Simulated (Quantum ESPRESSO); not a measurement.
# How volume moves the moments of MnPt

Wanted: the trend of the moments of MnPt with volume.

Calculated with Quantum ESPRESSO 7.5; PBE; plane waves with GBRV 1.5 PBE potentials, no spin-orbit coupling.

## (1) Set-up

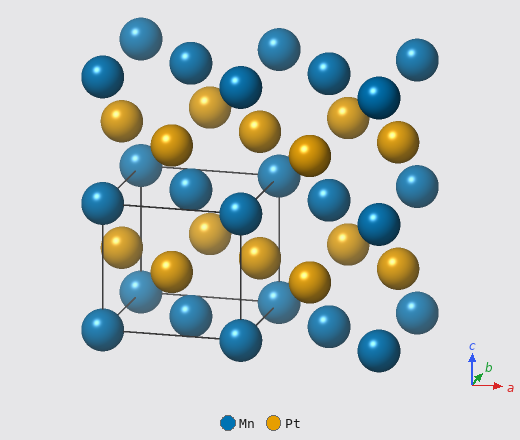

The cell as given, slightly off an axis (manganese blue, platinum orange). 2×1×2 cells are drawn. Some periodic images of atoms are drawn too.

The lattice constants were typed from memory of published values and not checked against a source.

## (2) Volume 0.88, ferro ++

All lengths scale alike; the factor is that of the volume. Atoms keep their fractional places. Seeded atoms are those given a starting moment.

The input, pw.in:

```
&CONTROL
  calculation = 'scf'
  prefix = 'pwscf'
  outdir = './tmp'
  pseudo_dir = './pseudo'
  disk_io = 'nowf'
  tprnfor = .true.
  tstress = .true.
/
&SYSTEM
  ibrav = 0
  celldm(1) = 8
  nat = 4
  ntyp = 2
  ecutwfc = 40
  ecutrho = 280
  nbnd = 44
  occupations = 'smearing'
  smearing = 'fd'
  degauss = 0.00367493
  nspin = 2
  starting_magnetization(1) = 0.2333
  starting_magnetization(2) = 0
/
&ELECTRONS
  conv_thr = 8d-09
  electron_maxstep = 150
  mixing_beta = 0.3
/
ATOMIC_SPECIES
Mn     54.9380 mn_pbe_v1.5.uspp.F.UPF
Pt    195.0840 pt_pbe_v1.4.uspp.F.UPF
CELL_PARAMETERS alat
   0.9054471277942    0.0000000000000    0.0000000000000
   0.0000000000000    0.9054471277942    0.0000000000000
   0.0000000000000    0.0000000000000    0.8307477397502
ATOMIC_POSITIONS crystal
Mn      0.0000000000    0.0000000000    0.0000000000
Mn      0.5000000000    0.5000000000    0.0000000000
Pt      0.5000000000    0.0000000000    0.5000000000
Pt      0.0000000000    0.5000000000    0.5000000000
K_POINTS automatic
8 8 8 0 0 0
```

Launch:

```
> OMP_NUM_THREADS=1 mpirun -n 4 pw.x -nk 4 -in pw.in > pw.out
```

What it wrote:

```text
Program PWSCF v.7.5 starts

     Found identity + (  0.5000  0.5000  0.0000) symmetry
     This is a supercell, fractional translations are disabled
     Message from routine setup:
     using ibrav=0 with symmetry is DISCOURAGED, use correct ibrav instead

     K-points division:     npool     =       4
     Subspace diagonalization in iterative solution of the eigenvalue problem:

     bravais-lattice index     =            0
     lattice parameter (alat)  =       8.0000  a.u.
     unit-cell volume          =     348.7107 (a.u.)^3
     number of atoms/cell      =            4
     number of atomic types    =            2
     number of electrons       =        62.00
     number of Kohn-Sham states=           44
     kinetic-energy cutoff     =      40.0000  Ry
     charge density cutoff     =     280.0000  Ry
     scf convergence threshold =      8.0E-09
     mixing beta               =       0.3000
     number of iterations used =            8  plain     mixing
     Exchange-correlation=  SLA  PW   PBX  PBC
                           (   1   4   3   4   0   0   0)

     celldm(1)=   8.000000  celldm(2)=   0.000000  celldm(3)=   0.000000
     celldm(4)=   0.000000  celldm(5)=   0.000000  celldm(6)=   0.000000

     crystal axes: (cart. coord. in units of alat)
               a(1) = (   0.905447   0.000000   0.000000 )
               a(2) = (   0.000000   0.905447   0.000000 )
               a(3) = (   0.000000   0.000000   0.830748 )

     reciprocal axes: (cart. coord. in units 2 pi/alat)
               b(1) = (  1.104427  0.000000  0.000000 )
               b(2) = (  0.000000  1.104427  0.000000 )
               b(3) = (  0.000000  0.000000  1.203735 )

     PseudoPot. # 1 for Mn read from file:
     mn_pbe_v1.5.uspp.F.UPF
     Pseudo is Ultrasoft + core correction, Zval = 15.0

     PseudoPot. # 2 for Pt read from file:
     pt_pbe_v1.4.uspp.F.UPF
     Pseudo is Ultrasoft + core correction, Zval = 16.0

     atomic species   valence    mass     pseudopotential
     Mn               15.00    54.93800     Mn( 1.00)
     Pt               16.00   195.08400     Pt( 1.00)

     Starting magnetic structure
     atomic species   magnetization
     Mn              0.233
     Pt              0.000

     16 Sym. Ops., with inversion, found

   Cartesian axes

     site n.     atom                  positions (alat units)
         1        Mn     tau(   1) = (   0.0000000   0.0000000   0.0000000  )
         2        Mn     tau(   2) = (   0.4527236   0.4527236   0.0000000  )
         3        Pt     tau(   3) = (   0.4527236   0.0000000   0.4153739  )
         4        Pt     tau(   4) = (   0.0000000   0.4527236   0.4153739  )

     number of k points=    75  Fermi-Dirac smearing, width (Ry)=  0.0037
                       cart. coord. in units 2pi/alat
        k(    1) = (   0.0000000   0.0000000   0.0000000), wk =   0.0019531
        k(    2) = (   0.0000000   0.0000000   0.1504669), wk =   0.0039062
        k(    3) = (   0.0000000   0.0000000   0.3009337), wk =   0.0039062
        k(    4) = (   0.0000000   0.0000000   0.4514006), wk =   0.0039062
        k(    5) = (   0.0000000   0.0000000  -0.6018674), wk =   0.0019531
        [... 70 further k-points ...]

     Dense  grid:    27683 G-vectors     FFT dimensions: (  40,  40,  36)

     Smooth grid:    11939 G-vectors     FFT dimensions: (  30,  30,  27)

     Check: negative core charge=   -0.000036
     Generating pointlists ...
     new r_m :   0.2534 (alat units)  2.0275 (a.u.) for type    1
     new r_m :   0.2534 (alat units)  2.0275 (a.u.) for type    2

     Initial potential from superposition of free atoms

     starting charge      59.9998, renormalised to      62.0000

     negative rho (up, down):  1.835E-01 1.840E-01
     Starting wfcs are   50 randomized atomic wfcs

     Self-consistent Calculation

     iteration #  1     ecut=    40.00 Ry     beta= 0.30
     Davidson diagonalization with overlap
     ethr =  1.00E-02,  avg # of iterations =  3.2

     negative rho (up, down):  1.736E-01 1.737E-01

     total energy              =    -843.30510637 Ry
     estimated scf accuracy    <       4.22338852 Ry

     total magnetization       =     4.43 Bohr mag/cell
     absolute magnetization    =     4.80 Bohr mag/cell

     iteration #  2     ecut=    40.00 Ry     beta= 0.30
     Davidson diagonalization with overlap
     ethr =  6.81E-03,  avg # of iterations =  2.0

     negative rho (up, down):  1.731E-01 1.724E-01

     total energy              =    -843.45231128 Ry
     estimated scf accuracy    <       1.82248712 Ry

     total magnetization       =     5.48 Bohr mag/cell
     absolute magnetization    =     5.54 Bohr mag/cell

     [... further iterations left out ...]

     iteration # 14     ecut=    40.00 Ry     beta= 0.30
     Davidson diagonalization with overlap
     ethr =  2.48E-09,  avg # of iterations =  1.3

     negative rho (up, down):  1.709E-01 1.633E-01

     total energy              =    -843.84789111 Ry
     estimated scf accuracy    <       0.00000036 Ry

     total magnetization       =     7.34 Bohr mag/cell
     absolute magnetization    =     7.52 Bohr mag/cell

     iteration # 15     ecut=    40.00 Ry     beta= 0.30
     Davidson diagonalization with overlap
     ethr =  5.84E-10,  avg # of iterations =  2.0

     negative rho (up, down):  1.709E-01 1.633E-01

     Magnetic moment per site  (integrated on atomic sphere of radius R)
     atom   1 (R=0.253)  charge= 13.5831  magn=  3.2547
     atom   2 (R=0.253)  charge= 13.5831  magn=  3.2547
     atom   3 (R=0.253)  charge= 13.6196  magn=  0.3340
     atom   4 (R=0.253)  charge= 13.6196  magn=  0.3340

     End of self-consistent calculation

     Number of k-points >= 100: set verbosity='high' to print the bands.

     the Fermi energy is    22.1652 ev

!    total energy              =    -843.84789169 Ry
     estimated scf accuracy    <          7.9E-09 Ry
     smearing contrib. (-TS)   =      -0.00264688 Ry
     internal energy E=F+TS    =    -843.84524481 Ry

     The total energy is F=E-TS. E is the sum of the following terms:
     one-electron contribution =    -199.15189923 Ry
     hartree contribution      =     149.16310155 Ry
     xc contribution           =    -167.57381471 Ry
     ewald contribution        =    -626.28263242 Ry

     total magnetization       =     7.34 Bohr mag/cell
     absolute magnetization    =     7.51 Bohr mag/cell

     convergence has been achieved in  15 iterations

     negative rho (up, down):  1.709E-01 1.633E-01

     Forces acting on atoms (cartesian axes, Ry/au):

     atom    1 type  1   force =     0.00000000    0.00000000    0.00000000
     atom    2 type  1   force =     0.00000000    0.00000000    0.00000000
     atom    3 type  2   force =     0.00000000    0.00000000    0.00000000
     atom    4 type  2   force =     0.00000000    0.00000000    0.00000000

     Total force =     0.000000     Total SCF correction =     0.000000

     Computing stress (Cartesian axis) and pressure

     negative rho (up, down):  1.709E-01 1.633E-01
          total   stress  (Ry/bohr**3)                   (kbar)     P=      318.10
   0.00218548   0.00000000   0.00000000          321.50        0.00        0.00
   0.00000000   0.00218548   0.00000000            0.00      321.50        0.00
   0.00000000   0.00000000   0.00211626            0.00        0.00      311.31

=------------------------------------------------------------------------------=
   JOB DONE.
=------------------------------------------------------------------------------=
```

The job ended after 56 s (4 MPI ranks of Intel Xeon at 2.70GHz, shared host; peak memory 0.51 GiB).

Spin moment in the atom's sphere by atom:

| atom | spin moment in the atom's sphere (μB) |
| --- | --- |
| Mn1 | 3.25 |
| Mn2 | 3.25 |
| Pt3 | 0.33 |
| Pt4 | 0.33 |

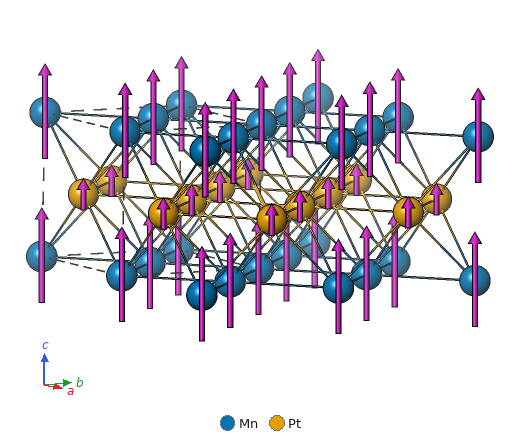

Spin moment in the atom's sphere as arrows, the longest 3.25 μB. Up and down stand for the sign. Arrows give size and sign along the axis of quantisation, drawn up and down the page. Each arrow also spans its atom, so small moments look longer than they are. 2×2×1 cells are drawn. Some periodic images of atoms are drawn too.

This step gave:

| Quantity | Value |
| --- | --- |
| smearing term TS | 0.03601 eV |
| pressure | 31.81 GPa |
| magnetization | 7.337 μB |
| absolute magnetization | 7.512 μB |
| final state | ferromagnetic |

## (3) Volume 0.88, antiferro +-

Changes to pw.in since step 2:

```diff
@@ -13,6 +13,6 @@
   nat = 4
-  ntyp = 2
+  ntyp = 3
   ecutwfc = 40
   ecutrho = 280
-  nbnd = 44
+  nbnd = 41
   occupations = 'smearing'
@@ -22,3 +22,4 @@
   starting_magnetization(1) = 0.2333
-  starting_magnetization(2) = 0
+  starting_magnetization(2) = -0.2333
+  starting_magnetization(3) = 0
 /
@@ -30,3 +31,4 @@
 ATOMIC_SPECIES
-Mn     54.9380 mn_pbe_v1.5.uspp.F.UPF
+Mn1    54.9380 mn_pbe_v1.5.uspp.F.UPF
+Mn2    54.9380 mn_pbe_v1.5.uspp.F.UPF
 Pt    195.0840 pt_pbe_v1.4.uspp.F.UPF
@@ -37,4 +39,4 @@
 ATOMIC_POSITIONS crystal
-Mn      0.0000000000    0.0000000000    0.0000000000
-Mn      0.5000000000    0.5000000000    0.0000000000
+Mn1     0.0000000000    0.0000000000    0.0000000000
+Mn2     0.5000000000    0.5000000000    0.0000000000
 Pt      0.5000000000    0.0000000000    0.5000000000
```

What it wrote:

```text
     [... lines left out ...]
Program PWSCF v.7.5 starts
     [... lines left out ...]
     number of atoms/cell      =            4
     [... lines left out ...]
     number of electrons       =        62.00
     number of Kohn-Sham states=           41
     kinetic-energy cutoff     =      40.0000  Ry
     charge density cutoff     =     280.0000  Ry
     scf convergence threshold =      8.0E-09
     [... lines left out ...]
     16 Sym. Ops., with inversion, found
     [... lines left out ...]
     number of k points=    75  Fermi-Dirac smearing, width (Ry)=  0.0037
     [... lines left out ...]
     iteration # 14     ecut=    40.00 Ry     beta= 0.30
     [... lines left out ...]
     Magnetic moment per site  (integrated on atomic sphere of radius R)
     atom   1 (R=0.253)  charge= 13.5632  magn=  3.3934
     atom   2 (R=0.253)  charge= 13.5632  magn= -3.3934
     atom   3 (R=0.253)  charge= 13.6306  magn=  0.0000
     atom   4 (R=0.253)  charge= 13.6306  magn=  0.0000
     [... lines left out ...]
     the Fermi energy is    22.6185 ev
!    total energy              =    -843.91046881 Ry
     estimated scf accuracy    <          2.9E-09 Ry
     smearing contrib. (-TS)   =      -0.00042111 Ry
     [... lines left out ...]
     total magnetization       =     0.00 Bohr mag/cell
     absolute magnetization    =     7.23 Bohr mag/cell
     convergence has been achieved in  14 iterations
     [... lines left out ...]
     Total force =     0.000000     Total SCF correction =     0.000000
     [... lines left out ...]
          total   stress  (Ry/bohr**3)                   (kbar)     P=      297.81
     [... lines left out ...]
```

It took 55 s on 4 MPI ranks; peak memory 0.51 GiB.

Spin moment in the atom's sphere by atom:

| atom | spin moment in the atom's sphere (μB) |
| --- | --- |
| Mn1 | 3.39 |
| Mn2 | -3.39 |
| Pt3 | 0.00 |
| Pt4 | 0.00 |

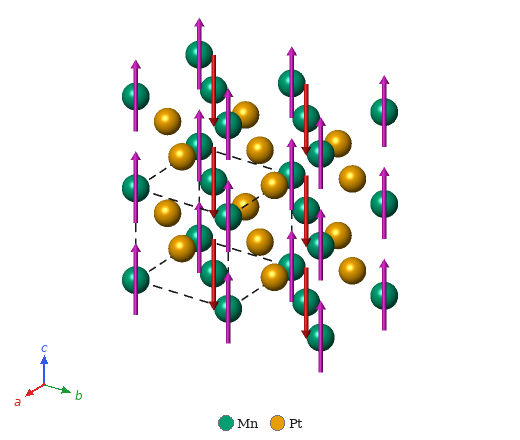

Spin moment in the atom's sphere as arrows, the longest 3.39 μB. Up and down stand for the sign. Arrows give size and sign along the axis of quantisation, drawn up and down the page. The two directions have two colours. 1×2×2 cells are drawn. Some periodic images of atoms are drawn too.

Read from the output:

| Quantity | Value |
| --- | --- |
| smearing term TS | 0.005730 eV |
| pressure | 29.78 GPa |
| magnetization | 0 μB |
| absolute magnetization | 7.227 μB |
| final state | antiferromagnetic |

## (4) Volume 0.88, no spin polarisation

Changes to pw.in since step 3:

```diff
@@ -13,3 +13,3 @@
   nat = 4
-  ntyp = 3
+  ntyp = 2
   ecutwfc = 40
@@ -20,6 +20,2 @@
   degauss = 0.00367493
-  nspin = 2
-  starting_magnetization(1) = 0.2333
-  starting_magnetization(2) = -0.2333
-  starting_magnetization(3) = 0
 /
@@ -31,4 +27,3 @@
 ATOMIC_SPECIES
-Mn1    54.9380 mn_pbe_v1.5.uspp.F.UPF
-Mn2    54.9380 mn_pbe_v1.5.uspp.F.UPF
+Mn     54.9380 mn_pbe_v1.5.uspp.F.UPF
 Pt    195.0840 pt_pbe_v1.4.uspp.F.UPF
@@ -39,4 +34,4 @@
 ATOMIC_POSITIONS crystal
-Mn1     0.0000000000    0.0000000000    0.0000000000
-Mn2     0.5000000000    0.5000000000    0.0000000000
+Mn      0.0000000000    0.0000000000    0.0000000000
+Mn      0.5000000000    0.5000000000    0.0000000000
 Pt      0.5000000000    0.0000000000    0.5000000000
```

What it wrote:

```text
     [... lines left out ...]
Program PWSCF v.7.5 starts
     [... lines left out ...]
     number of atoms/cell      =            4
     [... lines left out ...]
     number of electrons       =        62.00
     number of Kohn-Sham states=           41
     kinetic-energy cutoff     =      40.0000  Ry
     charge density cutoff     =     280.0000  Ry
     scf convergence threshold =      8.0E-09
     [... lines left out ...]
     16 Sym. Ops., with inversion, found
     [... lines left out ...]
     number of k points=    75  Fermi-Dirac smearing, width (Ry)=  0.0037
     [... lines left out ...]
     iteration # 13     ecut=    40.00 Ry     beta= 0.30
     [... lines left out ...]
     the Fermi energy is    22.0396 ev
!    total energy              =    -843.78986045 Ry
     estimated scf accuracy    <          5.9E-09 Ry
     smearing contrib. (-TS)   =      -0.00529559 Ry
     [... lines left out ...]
     convergence has been achieved in  13 iterations
     [... lines left out ...]
     Total force =     0.000000     Total SCF correction =     0.000000
     [... lines left out ...]
          total   stress  (Ry/bohr**3)                   (kbar)     P=       58.34
     [... lines left out ...]
```

Run time: 33 s. Hardware: 4 MPI ranks; peak memory 0.41 GiB; 2.2 min of CPU time.

This step gave:

- smearing term TS: 0.07205 eV
- pressure: 5.835 GPa
- final state: non-magnetic (no spin polarisation)

## (5) Volume 1.12, ferro ++

Changes to pw.in since step 4:

```diff
@@ -16,3 +16,3 @@
   ecutrho = 280
-  nbnd = 41
+  nbnd = 44
   occupations = 'smearing'
@@ -20,2 +20,5 @@
   degauss = 0.00367493
+  nspin = 2
+  starting_magnetization(1) = 0.2333
+  starting_magnetization(2) = 0
 /
@@ -30,5 +33,5 @@
 CELL_PARAMETERS alat
-   0.9054471277942    0.0000000000000    0.0000000000000
-   0.0000000000000    0.9054471277942    0.0000000000000
-   0.0000000000000    0.0000000000000    0.8307477397502
+   0.9812391756231    0.0000000000000    0.0000000000000
+   0.0000000000000    0.9812391756231    0.0000000000000
+   0.0000000000000    0.0000000000000    0.9002869436347
 ATOMIC_POSITIONS crystal
```

What it wrote:

```text
     [... lines left out ...]
Program PWSCF v.7.5 starts
     [... lines left out ...]
     number of atoms/cell      =            4
     [... lines left out ...]
     number of electrons       =        62.00
     number of Kohn-Sham states=           44
     kinetic-energy cutoff     =      40.0000  Ry
     charge density cutoff     =     280.0000  Ry
     scf convergence threshold =      8.0E-09
     [... lines left out ...]
     16 Sym. Ops., with inversion, found
     [... lines left out ...]
     number of k points=    75  Fermi-Dirac smearing, width (Ry)=  0.0037
     [... lines left out ...]
     iteration # 14     ecut=    40.00 Ry     beta= 0.30
     [... lines left out ...]
     Magnetic moment per site  (integrated on atomic sphere of radius R)
     atom   1 (R=0.275)  charge= 13.6439  magn=  3.9999
     atom   2 (R=0.275)  charge= 13.6443  magn=  3.9999
     atom   3 (R=0.275)  charge= 14.1330  magn=  0.3449
     atom   4 (R=0.275)  charge= 14.1330  magn=  0.3449
     [... lines left out ...]
     the Fermi energy is    16.3804 ev
!    total energy              =    -843.88739680 Ry
     estimated scf accuracy    <          1.8E-09 Ry
     smearing contrib. (-TS)   =      -0.00140215 Ry
     [... lines left out ...]
     total magnetization       =     8.84 Bohr mag/cell
     absolute magnetization    =     9.05 Bohr mag/cell
     convergence has been achieved in  14 iterations
     [... lines left out ...]
     Total force =     0.000000     Total SCF correction =     0.000000
     [... lines left out ...]
          total   stress  (Ry/bohr**3)                   (kbar)     P=     -121.88
     [... lines left out ...]
```

It took 64 s on 4 MPI ranks; peak memory 0.59 GiB.

Numbers from this step:

| Item | Value |
| --- | --- |
| smearing term TS | 0.01908 eV |
| pressure | -12.19 GPa |
| magnetization | 8.842 μB |
| absolute magnetization | 9.05 μB |
| final state | ferromagnetic |
| largest moment | 4.000 μB |

## (6) The series

The runs not shown differ from these in the moved quantity alone.

States, by row:

| volume | ferro ++ | antiferro +- | no spin polarisation |
| --- | --- | --- | --- |
| 0.88 | ferromagnetic | antiferromagnetic | non-magnetic |
| 0.91 | ferromagnetic | antiferromagnetic | non-magnetic |
| 0.94 | ferromagnetic | antiferromagnetic | non-magnetic |
| 0.97 | ferromagnetic | antiferromagnetic | non-magnetic |
| 1 | ferromagnetic | antiferromagnetic | non-magnetic |
| 1.03 | ferromagnetic | antiferromagnetic | non-magnetic |
| 1.06 | ferromagnetic | antiferromagnetic | non-magnetic |
| 1.09 | ferromagnetic | antiferromagnetic | non-magnetic |
| 1.12 | ferromagnetic | antiferromagnetic | non-magnetic |

The largest site moment by volume:

| volume (factor) | ferro ++ (μB) | antiferro +- (μB) |
| --- | --- | --- |
| 0.8800 | 3.25 | 3.39 |
| 0.9100 | 3.44 | 3.48 |
| 0.9400 | 3.57 | 3.57 |
| 0.9700 | 3.67 | 3.65 |
| 1.0000 | 3.75 | 3.72 |
| 1.0300 | 3.82 | 3.79 |
| 1.0600 | 3.88 | 3.85 |
| 1.0900 | 3.94 | 3.91 |
| 1.1200 | 4.00 | 3.97 |

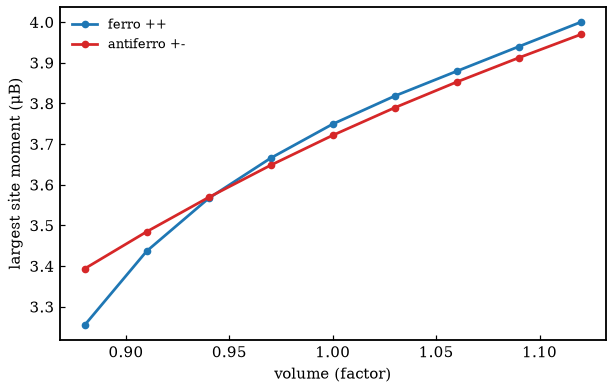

Largest site moment against volume.

Table of energy less that of the parallel start by volume; values in meV a seeded atom:

| volume (factor) | antiferro +- | no spin polarisation |
| --- | --- | --- |
| 0.8800 | -426 | 395 |
| 0.9100 | -410 | 540 |
| 0.9400 | -388 | 686 |
| 0.9700 | -364 | 830 |
| 1.0000 | -340 | 969 |
| 1.0300 | -318 | 1102 |
| 1.0600 | -296 | 1231 |
| 1.0900 | -276 | 1353 |
| 1.1200 | -257 | 1471 |

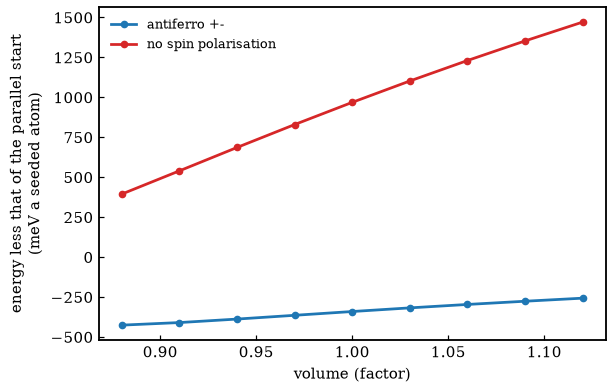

Energy less that of the parallel start, plotted against volume.

Energy over the lowest against volume; values in meV an atom:

| volume (factor) | ferro ++ | antiferro +- | no spin polarisation |
| --- | --- | --- | --- |
| 0.8800 | 358 | 145 | 555 |
| 0.9100 | 280 | 75.5 | 550 |
| 0.9400 | 225 | 30.8 | 568 |
| 0.9700 | 189 | 6.78 | 604 |
| 1.0000 | 170 | 0 | 655 |
| 1.0300 | 166 | 7.66 | 718 |
| 1.0600 | 176 | 27.4 | 791 |
| 1.0900 | 195 | 57.1 | 872 |
| 1.1200 | 224 | 95.1 | 959 |

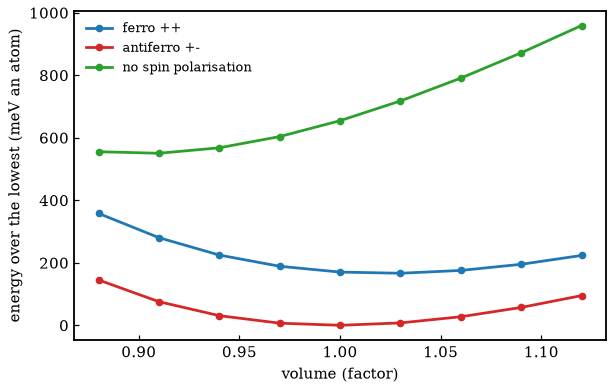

Energy over the lowest, plotted against volume.

## (7) Summary of results

```
moment, parallel start       : 3.25 to 4.00 μB
states met from these starts : antiferromagnetic and ferromagnetic
```

The moment of the parallel start goes from 3.25 μB at 0.88 to 4.00 μB at 1.12. The net moment of the cell goes from 7.34 to 8.84 μB. The radius of the spheres follows the nearest distance, so part of the change of the site moments is the spheres'. The largest moment of the start antiferro +- lies between 3.39 and 3.97 μB. The start antiferro +- lies under the parallel one at every finished point, by 257 to 426 meV a seeded atom.

[Logs and program files are shortened in this print: banners, set-up blocks, solver, clock and traceback lines can be left out without a mark of their own.]

[Logs are printed without paths, hosts, clocks, repeated set-up lines and the standing remarks that a program may print on its own settings, such as how far it seeks lower states.]

[Hosts, paths, dates, database ids (printed as entryN), source tags and the programs' standing remarks are cut or masked in the printed files.]

[Where a cell is said to come from a database of computed structures, the database is the Materials Project.]
